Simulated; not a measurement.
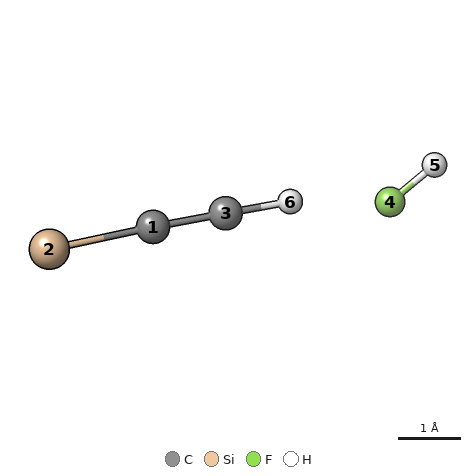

Numbered structure. Charge +1, singlet. The computed structure is the end point of a PBE-D4/def2-SVP optimisation. No frequency run is at hand to confirm it as a minimum.

Q: Describe the coordination of atom 1.

A: C1 has 2 neighbours (Si2 at 1.78, C3 at 1.25 Å); the arrangement is linear.

Q: Describe the coordination of atom 3.

A: C3 has 2 neighbours (C1 at 1.25, H6 at 1.11 Å); the arrangement is linear.

Time and hardware: a run of the calculation behind this (6 atoms in its input) needed 16 s of wall time on 2 threads of Arm Neoverse V2. The host was shared, so the time is rough. The program was a development build.
